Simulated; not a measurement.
**Li4Ca3: from a guess to a relaxed structure**

The task: take a trial cell of Li4Ca3 to zero force and stress.

Program: an electronic-structure code. Level of theory: DFT PBE, scalar-relativistic, plane waves, PAW. These are calculated values, not measurements.

## Step 1: The system as given

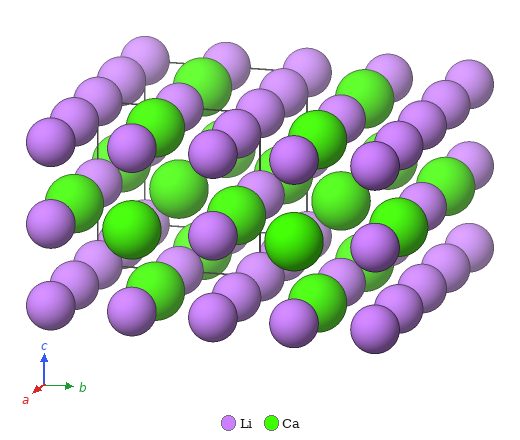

The starting structure, seen slightly off an axis (lithium purple, calcium green). 2×2×1 cells are drawn. Atoms on the faces are drawn again on the opposite ones.

Coordinates:

```cif
data_structure
_symmetry_space_group_name_H-M 'Pm-3m'
_symmetry_Int_Tables_number 221
_cell_length_a 4.9886
_cell_length_b 4.9886
_cell_length_c 4.9886
_cell_angle_alpha 90.000
_cell_angle_beta 90.000
_cell_angle_gamma 90.000
_cell_volume 124.15
loop_
_atom_site_label
_atom_site_type_symbol
_atom_site_symmetry_multiplicity
_atom_site_Wyckoff_symbol
_atom_site_fract_x
_atom_site_fract_y
_atom_site_fract_z
_atom_site_occupancy
Li1 Li 1 a 0.00000 0.00000 0.00000 1
Li2 Li 3 d 0.50000 0.00000 0.00000 1
Ca1 Ca 3 c 0.00000 0.50000 0.50000 1
```

A structure generator made this guess: random cell by space group and Wyckoff sites (Pm-3m, No. 221). Its size is a rough estimate.

## Step 2: A first look at the guess

The input, input.yaml:

```yaml
crystal:
  lattice:
    - [4.98859972, 0.0, 0.0]
    - [0.0, 4.98859972, 0.0]
    - [0.0, 0.0, 4.98859972]
  atoms:
    - { symbol: Li, position: [0.0, 0.0, 0.0] }
    - { symbol: Li, position: [0.5, 0.0, 0.0] }
    - { symbol: Li, position: [0.0, 0.5, 0.0] }
    - { symbol: Li, position: [0.0, 0.0, 0.5] }
    - { symbol: Ca, position: [0.0, 0.5, 0.5] }
    - { symbol: Ca, position: [0.5, 0.0, 0.5] }
    - { symbol: Ca, position: [0.5, 0.5, 0.0] }
basis:
  ecutwfc: 420
kpoints:
  mp_grid: { grid: [4, 4, 4] }
hamiltonian:
  xc: pbe
scf:
  occupations: { method: gaussian, width: 0.1 }
  lower_state_search: "off"
output:
  forces: true
  stress: true
  eigenvalues: true
```

Launch:

```sh
> dft run input.yaml --threads 1 --pin off --max-ram 2048MiB --backend cpu --events-out ev --progress --plain --runs-dir out
```

Standard output, cut to the lines that bear on the results:

```text
[...]
SCF converged after 6 iterations
Free energy (F): -6263.637364 eV
[...]
E sigma→0 (E₀):  -6263.628136 eV
Entropy (-TS):   -0.018456 eV (-2.637 meV/atom)
Fermi energy:    7.050395 eV
[...]
--- Forces (eV/Å), atoms counted from 1 ---
  atom   1  Li    -0.00000000     0.00000000     0.00000000
  atom   2  Li    -0.00000000    -0.00000000     0.00000000
  atom   3  Li     0.00000000    -0.00000000     0.00000000
  atom   4  Li     0.00000000    -0.00000000    -0.00000000
  atom   5  Ca     0.00000000    -0.00000000     0.00000000
  atom   6  Ca     0.00000000    -0.00000000     0.00000000
  atom   7  Ca     0.00000000     0.00000000     0.00000000
[...]
--- Stress (GPa, compression-positive) ---
       18.908699       0.000000       0.000000
       -0.000000      18.908699       0.000000
        0.000000       0.000000      18.908699
  P = ⅓ Tr σ = 18.9087 GPa (189.087 kbar)
--- Band table (eV; the first three rows and the last of 10) ---
[...]
```

Run time: 1.4 s. Hardware: 1 thread of Intel Xeon 6975P-C (Granite Rapids), shared host; peak memory 0.48 GiB.

From the probe: pressure 18.9 GPa, largest force 0.00 eV/Å, gap on this mesh none (metal). A cheap, loose relaxation comes first.

## Step 3: Rough relaxation on the coarse mesh

input.yaml: that of step 2 with these lines changed.

```diff
@@ -26 +26,6 @@
   eigenvalues: true
+relax:
+  adjacent_minimum: "off"
+  f_tol: 0.04
+  max_steps: 70
+  cell: { stress_tol: 0.4 }
```

Launch:

```sh
> dft run input.yaml --threads 1 --pin off --max-ram 2048MiB --backend cpu --events-out ev --progress --plain --runs-dir out
```

Standard output:

```text
Warning: RAYON_NUM_THREADS=1 ignored (pool sized by the plan → 1); use --threads N
Engine: dft, x86_64-unknown-linux-gnu
Pseudopotentials: kind: paw
Pseudopotential: Li, paw, valence charge 3, recommended cutoff 420 eV (normal), Li.paw
Pseudopotential: Ca, paw, valence charge 10, recommended cutoff 420 eV (normal), Ca.paw
Functional definition: PBE
  parameter kappa = 0.804
  parameter beta = 0.06672455060314922
  exchange = pbe_x(kappa = kappa, mu = beta*pi^2/3)
  correlation = pbe_c(beta = beta)
Crystal: 7 atoms, lattice volume = 124.147 Å³
Basis set: ecut = 420 eV, 2469 PW (Γ), exchange–correlation on 72×72×72 points (8 copies of the dense FFT grid, shifted against one another)
Bands: 28, of which v1, the nominal top of the filled ones, is band 21 counted from 1 (20 counted from 0)
Symmetry: 48 space group operations
Space group: Pm-3m (ITA 221), of the structure as read, at distance tolerance 5.0e-5 Å
k-points: 10 of 64
Non-local potential: Li, projectors of the file, l = 0: 3, l = 1: 2, l = 2: 1
Non-local potential: Ca, projectors of the file, l = 0: 3, l = 1: 2, l = 2: 2
PAW form: soft (Blöchl's): semilocal exchange-correlation on the pseudo side does not see the compensation charge
PAW one-centre angular grid: Li, 110 points (default); XC on 64 Gauss nodes
PAW one-centre angular grid: Ca, 110 points (default); XC on 64 Gauss nodes
Initial density: superposition of atomic densities (neutral atoms: chi_scale 0, normalization atom), corrected by the library's trained network
Initial wavefunctions: pseudopotential atomic-orbital guess
Functional: x = pbe(κ = 0.804, μ = 0.2195149727645171), c = pbe(β = 0.06672455060314922)
SCF iter   1: F=—  HF=-6263.648172 eV  |F-HF|=—  |Δ(HF+E_count)|=         —  Δρ=3.62e-3  dr2=4.41e-2  ethr=1.77e-3  ⟨swp⟩=8.5  Hψ=1480  notcnv=0
preconditioner: auto → Resta (q_TF=auto, 2.277 Å⁻¹)  ε∞=15.6  [insulator: Δε(μ)=0.095 eV  Ē_g=2.759 eV  σ=0.100 eV  W_gap=0.50  n_scr=26 (ndim 8)  ℏωp=10.5 eV  f_vac=0.000  D(μ)=3.60/eV (n_scr^D=26)  ε∞_Penn≈15.6]
SCF iter   2: F=—  HF=-6263.641280 eV  |F-HF|=—  |Δ(HF+E_count)|=   6.89e-3  Δρ=2.20e-3  dr2=1.50e-2  ethr=1.05e-4  ⟨swp⟩=1.5  Hψ=367  notcnv=0
preconditioner: auto → Kerker (q_TF=auto, 2.277 Å⁻¹)  [metal: Δε(μ)=0.076 eV  Ē_g=2.740 eV  σ=0.100 eV  W_gap=0.41  n_scr=26 (ndim 8)  ℏωp=10.5 eV  f_vac=0.000  D(μ)=3.67/eV (n_scr^D=26)]
SCF iter   3: F=—  HF=-6263.637515 eV  |F-HF|=—  |Δ(HF+E_count)|=   3.77e-3  Δρ=4.07e-4  dr2=4.89e-4  ethr=3.58e-5  ⟨swp⟩=2.0  Hψ=322  notcnv=0
SCF iter   4: F=—  HF=-6263.637374 eV  |F-HF|=—  |Δ(HF+E_count)|=   1.40e-4  Δρ=1.09e-4  dr2=4.46e-5  ethr=1.16e-6  ⟨swp⟩=2.0  Hψ=322  notcnv=0
SCF iter   5: F=—  HF=-6263.637365 eV  |F-HF|=—  |Δ(HF+E_count)|=   9.63e-6  Δρ=2.74e-5  dr2=2.19e-6  ethr=1.06e-7  ⟨swp⟩=2.0  Hψ=307  notcnv=0
SCF iter   6: F=-6263.637364 eV  HF=-6263.637364 eV  |F-HF|=1.33e-8  |Δ(HF+E_count)|=   4.50e-7  Δρ=7.14e-6  dr2=6.96e-8  ethr=2.38e-10  ⟨swp⟩=7.1  Hψ=1300  notcnv=0
SCF 1 converged in 6 iterations: F = -6263.637364 eV  dr2 = 6.96e-8
relax step   1: F+E_penalty+E_count = -6263.63736429 eV  Δ(F+E_penalty+E_count) = +0.000e0 eV  max|allowed force component| = 3.494e-29 eV/Å  Δτ_max = 0.0000 Å  P = +18.909 GPa  Ω = 124.147 Å³  (6 SCF iters, dr2 threshold 1.00e-7 eV, accepted)
Crystal: 7 atoms, lattice volume = 143.203 Å³
Basis set: ecut = 420 eV, 2801 PW (Γ), exchange–correlation on 72×72×72 points (8 copies of the dense FFT grid, shifted against one another)
Initial density: handed on by an earlier stage of this run
Initial wavefunctions: those handed on with the density
iter 1 solved again at ethr=1.72e-4 eV; its pass at ethr=3.10e-3 eV (dr2=7.22e-2 eV) is discarded
SCF iter   1: F=—  HF=-6265.433700 eV  |F-HF|=—  |Δ(HF+E_count)|=         —  Δρ=4.16e-3  dr2=7.32e-2  ethr=1.72e-4  ⟨swp⟩=1.0  Hψ=1558  notcnv=0
preconditioner: auto → Kerker (q_TF=auto, 2.224 Å⁻¹)  [metal: Δε(μ)=0.049 eV  Ē_g=2.557 eV  σ=0.100 eV  W_gap=0.27  n_scr=26 (ndim 8)  ℏωp=9.8 eV  f_vac=0.000  D(μ)=5.54/eV (n_scr^D=32)]
SCF iter   2: F=—  HF=-6265.423253 eV  |F-HF|=—  |Δ(HF+E_count)|=   1.04e-2  Δρ=2.78e-3  dr2=3.50e-2  ethr=1.72e-4  ⟨swp⟩=1.0  Hψ=280  notcnv=0
SCF iter   3: F=—  HF=-6265.415169 eV  |F-HF|=—  |Δ(HF+E_count)|=   8.08e-3  Δρ=3.80e-4  dr2=5.03e-4  ethr=8.32e-5  ⟨swp⟩=2.0  Hψ=333  notcnv=0
SCF iter   4: F=—  HF=-6265.414859 eV  |F-HF|=—  |Δ(HF+E_count)|=   3.10e-4  Δρ=1.15e-4  dr2=3.72e-5  ethr=1.20e-6  ⟨swp⟩=2.1  Hψ=483  notcnv=0
SCF iter   5: F=—  HF=-6265.414846 eV  |F-HF|=—  |Δ(HF+E_count)|=   1.25e-5  Δρ=4.33e-5  dr2=5.02e-6  ethr=8.86e-8  ⟨swp⟩=2.0  Hψ=488  notcnv=0
SCF iter   6: F=-6265.414845 eV  HF=-6265.414845 eV  |F-HF|=3.81e-8  |Δ(HF+E_count)|=   1.32e-6  Δρ=9.12e-6  dr2=1.74e-7  ethr=1.67e-9  ⟨swp⟩=6.7  Hψ=1268  notcnv=0
SCF 2 converged in 6 iterations: F = -6265.414845 eV  dr2 = 1.74e-7
relax step   2: F+E_penalty+E_count = -6265.41484477 eV  Δ(F+E_penalty+E_count) = -1.777e0 eV  max|allowed force component| = 1.213e-29 eV/Å  Δτ_max = 0.0000 Å  P = +11.560 GPa  Ω = 143.203 Å³  energy of the carried Pulay correction = -6.635e-4 eV  (6 SCF iters, dr2 threshold 7.00e-7 eV, accepted)
Crystal: 7 atoms, lattice volume = 164.570 Å³
Basis set: ecut = 420 eV, 3191 PW (Γ), exchange–correlation on 72×72×72 points (8 copies of the dense FFT grid, shifted against one another)
iter 1 solved again at ethr=2.38e-4 eV; its pass at ethr=3.10e-3 eV (dr2=9.98e-2 eV) is discarded
SCF iter   1: F=—  HF=-6266.607449 eV  |F-HF|=—  |Δ(HF+E_count)|=         —  Δρ=3.89e-3  dr2=1.01e-1  ethr=2.38e-4  ⟨swp⟩=1.0  Hψ=1677  notcnv=0
preconditioner: auto → Kerker (q_TF=auto, 2.173 Å⁻¹)  [metal: Δε(μ)=0.040 eV  Ē_g=2.456 eV  σ=0.100 eV  W_gap=0.22  n_scr=26 (ndim 8)  ℏωp=9.2 eV  f_vac=0.000  D(μ)=4.87/eV (n_scr^D=32)]
SCF iter   2: F=—  HF=-6266.593526 eV  |F-HF|=—  |Δ(HF+E_count)|=   1.39e-2  Δρ=2.63e-3  dr2=4.82e-2  ethr=2.38e-4  ⟨swp⟩=1.0  Hψ=280  notcnv=0
SCF iter   3: F=—  HF=-6266.582661 eV  |F-HF|=—  |Δ(HF+E_count)|=   1.09e-2  Δρ=3.86e-4  dr2=6.34e-4  ethr=1.15e-4  ⟨swp⟩=2.0  Hψ=333  notcnv=0
SCF iter   4: F=—  HF=-6266.582350 eV  |F-HF|=—  |Δ(HF+E_count)|=   3.11e-4  Δρ=1.65e-4  dr2=1.06e-4  ethr=1.51e-6  ⟨swp⟩=2.1  Hψ=495  notcnv=0
SCF iter   5: F=—  HF=-6266.582304 eV  |F-HF|=—  |Δ(HF+E_count)|=   4.61e-5  Δρ=5.11e-5  dr2=9.27e-6  ethr=2.52e-7  ⟨swp⟩=2.0  Hψ=461  notcnv=0
SCF iter   6: F=-6266.582300 eV  HF=-6266.582300 eV  |F-HF|=5.70e-8  |Δ(HF+E_count)|=   4.12e-6  Δρ=1.09e-5  dr2=2.66e-7  ethr=1.67e-9  ⟨swp⟩=4.1  Hψ=1284  notcnv=0
SCF 3 converged in 6 iterations: F = -6266.582300 eV  dr2 = 2.66e-7
relax step   3: F+E_penalty+E_count = -6266.58229984 eV  Δ(F+E_penalty+E_count) = -1.167e0 eV  max|allowed force component| = 9.895e-30 eV/Å  Δτ_max = 0.0000 Å  P = +6.350 GPa  Ω = 164.570 Å³  energy of the carried Pulay correction = -1.304e-3 eV  (6 SCF iters, dr2 threshold 7.00e-7 eV, accepted)
[... 11 lines left out ...]
relax step   4: F+E_penalty+E_count = -6267.21695827 eV  Δ(F+E_penalty+E_count) = -6.347e-1 eV  max|allowed force component| = 2.175e-29 eV/Å  Δτ_max = 0.0000 Å  P = +2.798 GPa  Ω = 187.466 Å³  energy of the carried Pulay correction = -1.895e-3 eV  (6 SCF iters, dr2 threshold 7.00e-7 eV, accepted)
[... 11 lines left out ...]
relax step   5: F+E_penalty+E_count = -6267.43349345 eV  Δ(F+E_penalty+E_count) = -2.165e-1 eV  max|allowed force component| = 7.231e-30 eV/Å  Δτ_max = 0.0000 Å  P = +0.353 GPa  Ω = 210.465 Å³  energy of the carried Pulay correction = -2.410e-3 eV  (6 SCF iters, dr2 threshold 7.00e-7 eV, accepted)
[... 11 lines left out ...]
relax step   6: F+E_penalty+E_count = -6267.50910654 eV  Δ(F+E_penalty+E_count) = -7.561e-2 eV  max|allowed force component| = 9.607e-30 eV/Å  Δτ_max = 0.0000 Å  P = +0.933 GPa  Ω = 210.465 Å³  stress off target by 9.33e-1 GPa  SCF on the basis re-selected at this cell (its energy is not comparable with the rows above)  (6 SCF iters)
[... 11 lines left out ...]
relax step   7: F+E_penalty+E_count = -6267.54674561 eV  Δ(F+E_penalty+E_count) = -3.764e-2 eV  max|allowed force component| = 1.019e-29 eV/Å  Δτ_max = 0.0000 Å  P = +0.290 GPa  Ω = 220.581 Å³  energy of the carried Pulay correction = -2.890e-4 eV  (5 SCF iters, dr2 threshold 7.00e-7 eV, accepted)
Basis set: ecut = 420 eV, 4337 PW (Γ), exchange–correlation on 90×90×90 points (8 copies of the dense FFT grid, shifted against one another)
iter 1 solved again at ethr=3.99e-7 eV; its pass at ethr=3.10e-3 eV (dr2=1.68e-4 eV) is discarded
SCF iter   1: F=—  HF=-6267.546973 eV  |F-HF|=—  |Δ(HF+E_count)|=         —  Δρ=7.77e-5  dr2=1.00e-6  ethr=3.99e-7  ⟨swp⟩=3.5  Hψ=2347  notcnv=0
preconditioner: auto → Kerker (q_TF=auto, 2.069 Å⁻¹)  [metal: Δε(μ)=0.028 eV  Ē_g=2.237 eV  σ=0.100 eV  W_gap=0.15  n_scr=26 (ndim 8)  ℏωp=7.9 eV  f_vac=0.000  D(μ)=8.55/eV (n_scr^D=80)]
SCF iter   2: F=—  HF=-6267.546991 eV  |F-HF|=—  |Δ(HF+E_count)|=   1.79e-5  Δρ=3.96e-5  dr2=3.17e-7  ethr=2.39e-9  ⟨swp⟩=2.0  Hψ=472  notcnv=0
SCF iter   3: F=—  HF=-6267.547009 eV  |F-HF|=—  |Δ(HF+E_count)|=   1.81e-5  Δρ=2.27e-6  dr2=2.67e-8  ethr=7.54e-10  ⟨swp⟩=2.0  Hψ=466  notcnv=0
SCF iter   4: F=-6267.547009 eV  HF=-6267.547009 eV  |F-HF|=2.21e-9  |Δ(HF+E_count)|=   4.30e-9  Δρ=7.14e-7  dr2=1.47e-9  ethr=1.07e-11  ⟨swp⟩=7.5  Hψ=1096  notcnv=0
SCF 8 converged in 4 iterations: F = -6267.547009 eV  dr2 = 1.47e-9
relax step   8: F+E_penalty+E_count = -6267.54700887 eV  Δ(F+E_penalty+E_count) = -2.633e-4 eV  max|allowed force component| = 2.037e-29 eV/Å  Δτ_max = 0.0000 Å  P = +0.289 GPa  Ω = 220.581 Å³  stress off target by 2.89e-1 GPa  SCF on the basis re-selected at this cell (its energy is not comparable with the rows above)  (4 SCF iters)
basis re-selected at this cell: Δ(F+E_penalty+E_count) = -2.633e-4 eV, ΔP = -0.001 GPa vs the last step (what re-selecting the basis moved, of the pressure what is left beyond the Pulay correction that the steps carried, after the strain that the cell walked since its last selection, with what the two solves' SCF thresholds leave and, on support functions, any second-order correction that the steps lacked; it is no measure of the basis error at this ecutwfc). The dense FFT grid was sized anew with the basis: this SCF ran on 45×45×45 points, the steps before it on 40×40×40, so part of this shift can come from that change (see relax.cell in the input reference). This SCF's stress stands 2.89e-1 GPa from its target on what of the cell is left free (relax.cell.stress_tol is 4.00e-1 GPa) and its largest allowed force component is 2.04e-29 eV/Å (relax.f_tol is 4.00e-2 eV/Å): within both
SCF converged after 4 iterations
Free energy (F): -6267.547009 eV
Harris-Foulkes:  -6267.547009 eV  (|F-HF|=2.21e-9)
Internal energy: -6267.504271 eV  (E = F + TS)
E sigma→0 (E₀):  -6267.525640 eV
Entropy (-TS):   -0.042738 eV (-6.105 meV/atom)
Fermi energy:    3.078481 eV
--- Per-component energies (eV) ---
  E_band       = -932.337275
  E_kinetic    = 910.377604
  E_local      = -3293.615124  (includes V_loc(G=0)·N_el)
  E_nonlocal   = 57.995303
  E_hartree    = 1097.861702
  E_xc         = -447.108350
  E_vxc        = -558.870035  (∫ρ·V_xc dr)
  E_paw        = -2658.777858  (= ΣΔE_a)
  E_vpaw       = -243.949298  (= ΣTr[D̂ρ^β])
  E_aug_tail   = 0.000027  (compensation charges beyond the density's cutoff)
  E_ewald      = -1934.237575
  E_smearing   = -0.042738  (= −TS)
  E_closure    = -0.000000  (closes the sum)
  Σ components = -6267.547009   (vs F -6267.547009, Δ=0.00e0)
--- Forces (eV/Å), atoms counted from 1 ---
  atom   1  Li     0.00000000     0.00000000     0.00000000
  atom   2  Li     0.00000000     0.00000000     0.00000000
  atom   3  Li     0.00000000    -0.00000000     0.00000000
  atom   4  Li     0.00000000     0.00000000     0.00000000
  atom   5  Ca    -0.00000000     0.00000000     0.00000000
  atom   6  Ca    -0.00000000    -0.00000000     0.00000000
  atom   7  Ca    -0.00000000    -0.00000000     0.00000000
  max |Σ_I F_I| component: 3.41e-29 eV/Å
--- Stress (GPa, compression-positive) ---
        0.289263      -0.000000       0.000000
       -0.000000       0.289263       0.000000
        0.000000       0.000000       0.289263
  P = ⅓ Tr σ = 0.2893 GPa (2.893 kbar)
--- Band table (eV; the first three rows and the last of 10) ---
  k-point 0: bands = ["-43.9202", "-43.9198", "-43.9198", "-43.3449", "-39.2591", "-39.2555", "-39.2555", "-20.2585", "-20.2585", "-20.2585", "-20.2414", "-20.2414", "-20.2414", "-20.2206", "-20.2206", "-20.2206", "-0.6297", "2.7225", "2.7225", "2.7225", "2.8483", "2.8483", "2.9281", "4.0178", "4.0178", "4.0178", "5.4831", "5.4831"]
  k-point 1: bands = ["-43.9201", "-43.9198", "-43.9198", "-43.3449", "-39.2587", "-39.2560", "-39.2555", "-20.2557", "-20.2557", "-20.2536", "-20.2422", "-20.2422", "-20.2411", "-20.2253", "-20.2225", "-20.2225", "-0.3799", "1.4893", "2.7994", "2.7994", "3.0699", "3.0737", "3.8363", "3.8363", "3.8451", "4.1338", "4.8271", "5.2928"]
  k-point 2: bands = ["-43.9200", "-43.9199", "-43.9198", "-43.3449", "-39.2580", "-39.2567", "-39.2556", "-20.2519", "-20.2519", "-20.2458", "-20.2439", "-20.2439", "-20.2408", "-20.2330", "-20.2246", "-20.2246", "0.2571", "0.4577", "2.9050", "2.9050", "3.2870", "3.6357", "3.6357", "3.6378", "3.8757", "4.2746", "4.2989", "4.9706"]
  k-point 9: bands = ["-43.9199", "-43.9199", "-43.9199", "-43.3450", "-39.2568", "-39.2568", "-39.2568", "-20.2617", "-20.2584", "-20.2584", "-20.2584", "-20.2281", "-20.2281", "-20.2281", "-20.2185", "-20.2185", "1.7160", "1.7277", "1.7277", "1.7277", "2.3834", "2.3834", "2.3834", "2.7966", "4.2232", "4.2232", "4.2232", "5.1096"]
--- Relaxed structure (6 steps of the walk, 6 accepted, 2 SCFs on fresh bases) ---
  F+E_penalty+E_count = -6267.54700887 eV   max|allowed force component| = 2.037e-29 eV/Å   (the final SCF, on the basis selected at the relaxed cell)
  cell:  # Å, volume = 220.5807 Å³
    - [6.042117990957227, 3.594066141010138e-33, 1.7975346147614202e-33]
    - [7.44592602978461e-33, 6.042117990957227, -1.0271626370065257e-33]
    - [2.567906592516312e-34, -3.8518598887744704e-34, 6.042117990957227]
  atoms:
    - { symbol: Li, position: [4.106649581628944e-46, 1.3884336918103583e-46, -1.1077164085569516e-47] }
    - { symbol: Li, position: [0.5, 1.6635287555613826e-46, -3.669171394014566e-47] }
    - { symbol: Li, position: [2.8711907621694403e-46, 0.5, 6.478781657263482e-48] }
    - { symbol: Li, position: [2.8451580338931423e-47, -1.5340065777103148e-46, 0.5] }
    - { symbol: Ca, position: [-5.050990749132231e-46, 0.5, 0.5] }
    - { symbol: Ca, position: [0.5, -2.345939041342122e-46, 0.5] }
    - { symbol: Ca, position: [0.5, 0.5, 4.524456101244069e-47] }
```

Run time: 12 s. Hardware: 1 thread of Intel Xeon 6975P-C (Granite Rapids), shared host; peak memory 0.56 GiB.

The steps of the relaxation:

| step | E - E(step 1) (eV/cell) | largest force component (eV/Å) | pressure (GPa) | volume (Å³) |
| --- | --- | --- | --- | --- |
| 1 | 0.0000 | 0.0000 | 18.91 | 124.15 |
| 2 | -1.7775 | 0.0000 | 11.56 | 143.20 |
| 3 | -2.9449 | 0.0000 | 6.35 | 164.57 |
| 4 | -3.5796 | 0.0000 | 2.80 | 187.47 |
| 5 | -3.7961 | 0.0000 | 0.35 | 210.47 |
| 6 | -3.8717 | 0.0000 | 0.93 | 210.47 |
| 7 | -3.9094 | 0.0000 | 0.29 | 220.58 |
| 8 | -3.9096 | 0.0000 | 0.29 | 220.58 |

Step 1 is the start. Steps 6, 8 each repeat the geometry before them on a plane-wave basis chosen anew, so the energy can jump there without any move.

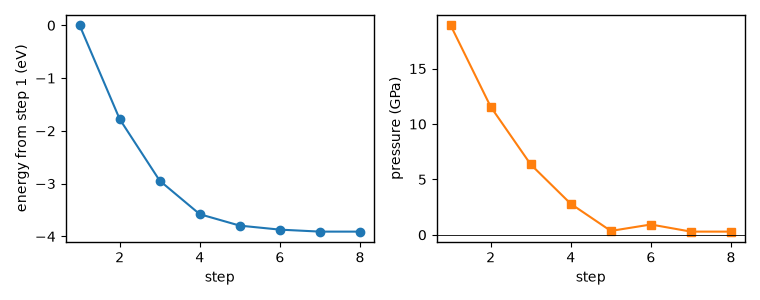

Energy and pressure along the relaxation.

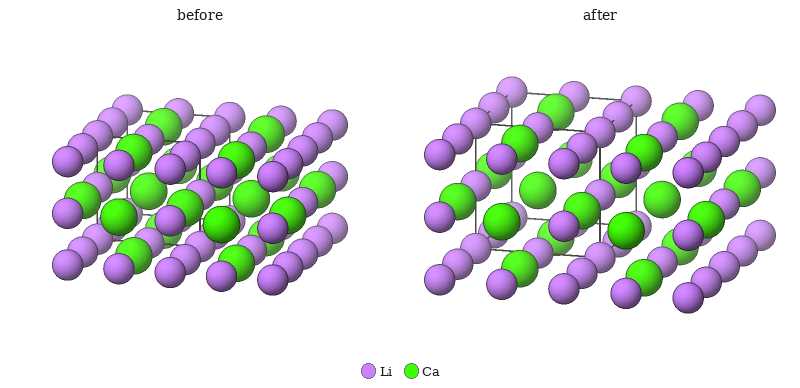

The structure before (left) and after (right) the relaxation, drawn at the same scale.

|  | before | after | change |
| --- | --- | --- | --- |
| a (Å) | 4.989 | 6.042 | +21.1 % |
| b (Å) | 4.989 | 6.042 | +21.1 % |
| c (Å) | 4.989 | 6.042 | +21.1 % |
| volume (Å³/atom) | 17.74 | 31.51 | +77.7 % |
| shortest distance (Å) | 2.494 | 3.021 | +21.1 % |
| space group (0.01 Å) | Pm-3m | Pm-3m | same |

Forces and stress were held to the start's 48 operations: a distortion of lower symmetry was not tested.

(Part 1 of 2 ends here.)
